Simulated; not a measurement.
# C$_{4}$H$_{5}$N$_{3}$O (SMILES OCc1ncncn1): what the fields show

Input file:

```
crystal:
  periodic: [false, false, false]
  atoms:
    - {symbol: C, position_ang: [-0.961484, 1.480675, 1.473007]}
    - {symbol: C, position_ang: [-0.660903, 0.738427, 0.202457]}
    - {symbol: C, position_ang: [0.129814, -1.052392, -0.897708]}
    - {symbol: C, position_ang: [-0.709797, 0.677282, -2.053028]}
    - {symbol: N, position_ang: [-0.097726, -0.473916, 0.278778]}
    - {symbol: N, position_ang: [-0.152450, -0.530455, -2.098065]}
    - {symbol: N, position_ang: [-0.986912, 1.358698, -0.938002]}
    - {symbol: O, position_ang: [-1.538936, 2.724146, 1.250780]}
    - {symbol: H, position_ang: [-1.613919, 2.807174, 0.282217]}
    - {symbol: H, position_ang: [-0.008193, 1.558360, 2.037495]}
    - {symbol: H, position_ang: [-1.611390, 0.821905, 2.087451]}
    - {symbol: H, position_ang: [0.591316, -2.048980, -0.884684]}
    - {symbol: H, position_ang: [-0.963383, 1.154770, -3.009059]}
basis:
  gaussian: {orbitals: def2-SVPD}
hamiltonian: {xc: {name: PBE0}}
output: {forces: true, orbitals: {seedname: orbitals}}
```

Launched as:

```sh
dft run input.yaml --threads 4 --pin off --max-ram 7830MiB --events-out events.jsonl --progress --plain --runs-dir runs
```

Geometry: r2SCAN-D4/def2-SVP.

Theory: isolated molecule in a Gaussian basis; Kohn-Sham density functional theory, functional PBE0.

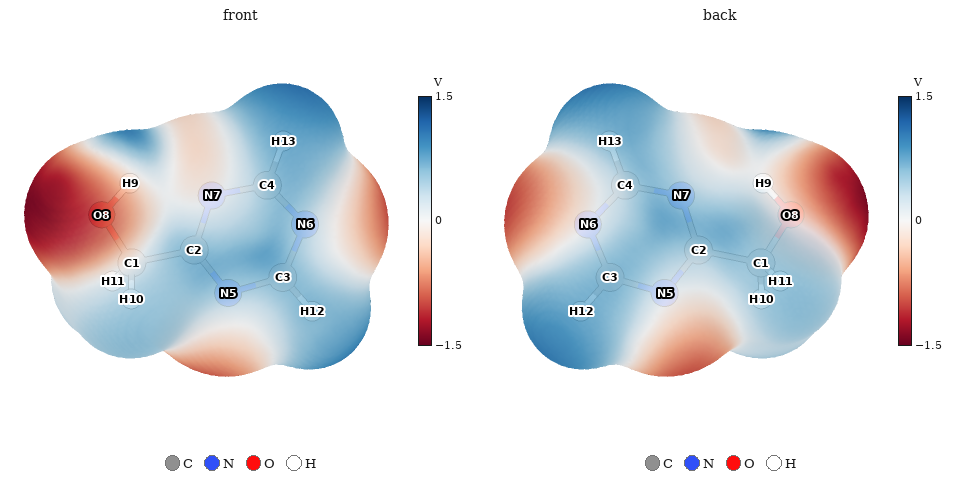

Figure 1. The electrostatic potential painted on the density surface at 0.001 e/bohr³, seen from the front and from behind; red is negative and blue positive.

Where is the surface potential most negative and most positive?

The most negative region (about −1.4 V, or −32 kcal/mol for a unit charge) lies over O8, the most positive (about +1.1 V, or +25 kcal/mol for a unit charge) over H12 and H13. O8 is the likeliest acceptor of a hydrogen bond.

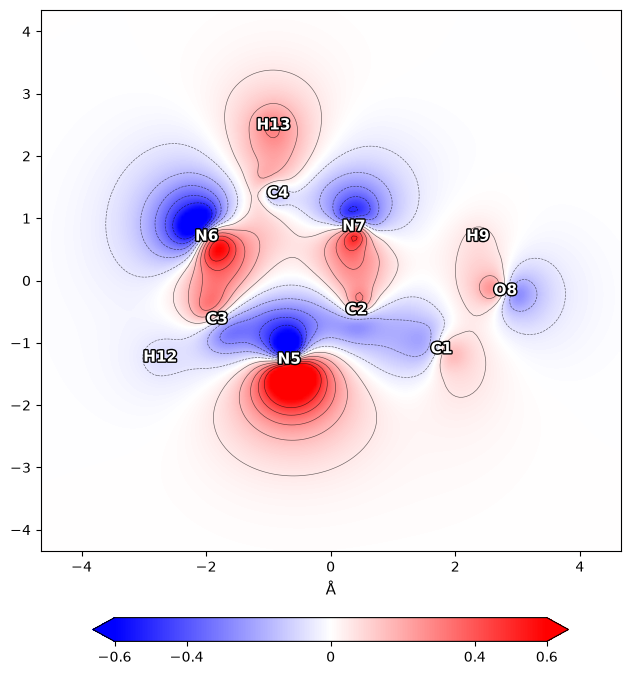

Figure 2. The HOMO−1 on the plane of atoms N5, C3 and N6 (values in Å⁻³ᐟ²; the overall sign is arbitrary).

Describe this orbital and give its energy.

Its weight (Hirshfeld) is mainly on N5 (about 45 %), N6 (about 25 %), N7 (about 10 %) and C3 (about 5 %); largely a combination of lone pairs on N5, N6 and N7. Its energy is −8.32 eV.

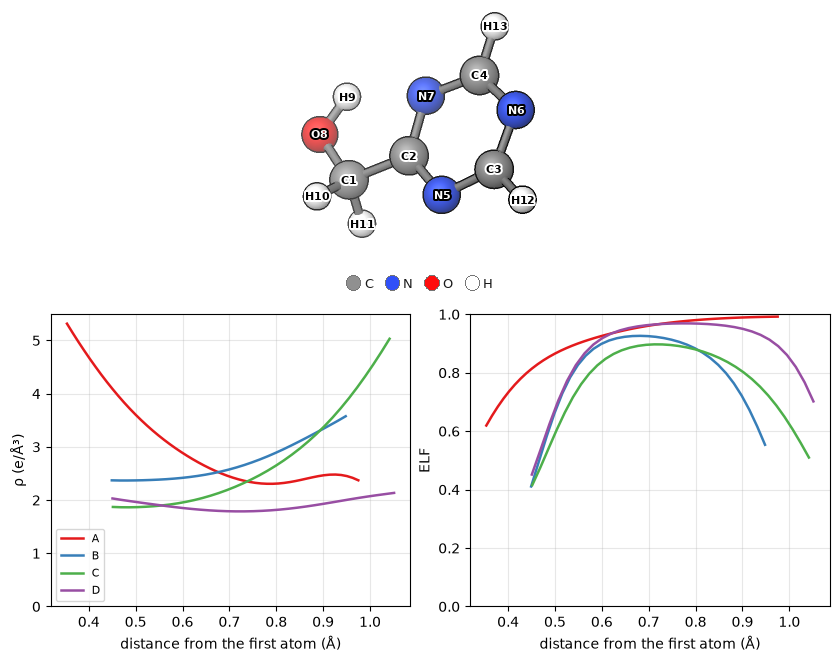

Figure 3. Electron density and electron localisation function along straight lines between neighbouring atoms. The curves leave out the atomic cores. The structure is drawn too.

Which curve belongs to which contact (C–C, C–N, C–O and O–H)? The first atom named is at distance zero.

Curve A: O–H (0.98 Å): ρ at the midpoint is about 3.7 e/Å³; the ELF climbs to about 1 towards the hydrogen, as it does in any bond to H; an ordinary covalent bond to hydrogen. Curve B: C–N (1.33 Å): the density is about 2.5 e/Å³ at the midpoint; the ELF peaks at about 0.95 between the atoms (localised, covalent bonding). Curve C: C–O (1.39 Å): ρ at the midpoint is about 2.2 e/Å³, with its minimum of 1.9 e/Å³ about 0.5 Å from C; the ELF peaks at about 0.90 between the atoms, as expected for a polar covalent bond. Curve D: C–C (1.50 Å): ρ at the midpoint is about 1.8 e/Å³; the ELF peaks at about 0.95 between the atoms; localised, covalent bonding.

Timing: the run behind this (13 atoms in its input) took 5.1 s on 4 threads of Arm Neoverse V1. The host was shared with other jobs. The program was a development build.
